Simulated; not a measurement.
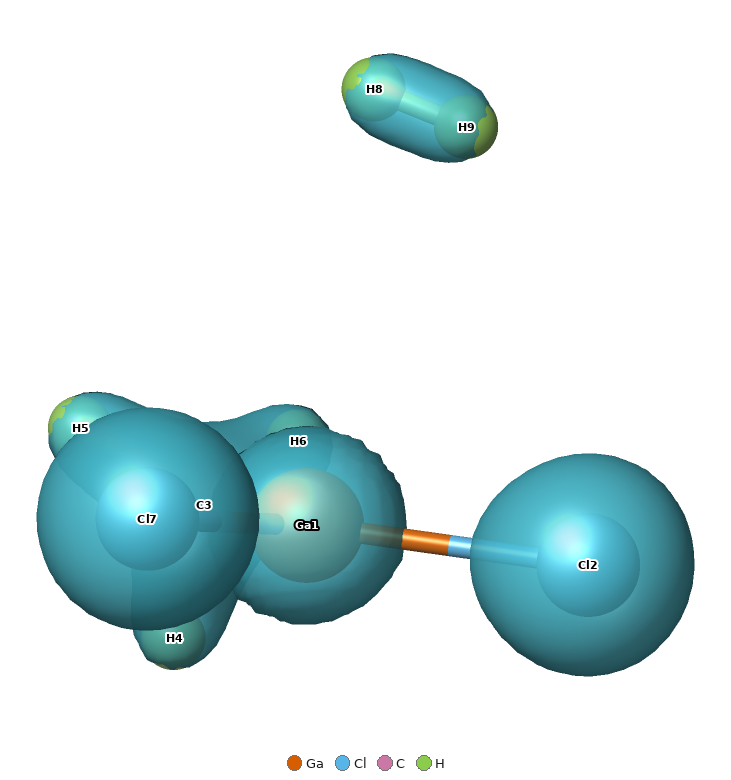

The picture shows: CH3Cl2Ga···H2. Isosurface of the total electron density at 1 e/Å³ (cyan), seen at an oblique angle.

Computed with RHF/def2-SVP.

```xyz
9

Ga    0.0127   -0.4414    0.0230
Cl   -0.0585   -0.9003    2.1298
C     1.6867   -0.0789   -0.9293
H     2.1195   -1.0228   -1.2683
H     1.5092    0.5475   -1.8030
H     2.4073    0.4075   -0.2718
Cl   -1.9071   -0.4769   -0.9570
H    -0.1928    2.7737    0.7573
H    -0.1284    2.4477    1.4269
```

What does this surface tell about the bonding?

Answer. At this value the surface falls into five separate pieces. It bridges the sampled H–H (0.75 Å) contacts, where the density stays above the isovalue. It is pinched off along the sampled Ga···H (3.22 Å), C–Ga (1.96 Å) and Ga–Cl (2.16 Å) contacts. On the grid the lowest density along these lines, outside the cores, is 0.02 e/Å³ (Ga···H, 3.22 Å), 0.8 e/Å³ (C–Ga, 1.96 Å), 0.61 e/Å³ (Ga–Cl, 2.16 Å) and 1.7 e/Å³ (H–H, 0.75 Å).

Timing: the run behind this (9 atoms in its input) took 10 s on 2 threads of Intel Xeon 6975P-C (Granite Rapids), with a peak memory of 0.26 GiB. The host was shared, so the time is rough. The program was a development build.
